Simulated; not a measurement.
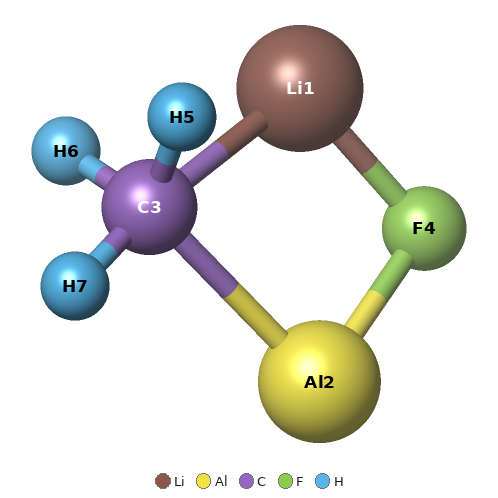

Numbered structure. Computed geometry: PBE-D4/def2-SVP optimisation. No frequency run is at hand to confirm it as a minimum.

Estimate the angles C3–Li1–F4, C3–Al2–F4, Li1–C3–Al2, Li1–C3–H5, Li1–C3–H7, Al2–C3–H5, Al2–C3–H7, H5–C3–H6, H5–C3–H7, Li1–F4–Al2.

```tsv
angle	degrees
C3–Li1–F4	101.8
C3–Al2–F4	89.5
Li1–C3–Al2	75.2
Li1–C3–H5	82.0
Li1–C3–H7	172.4
Al2–C3–H5	121.0
Al2–C3–H7	97.3
H5–C3–H6	106.4
H5–C3–H7	103.0
Li1–F4–Al2	93.5
```

Run time: the calculation behind this (7 atoms in its input) took 24 s (wall time) on 2 threads of Arm Neoverse V2. The host was shared, so the time is rough. The program was a development build.
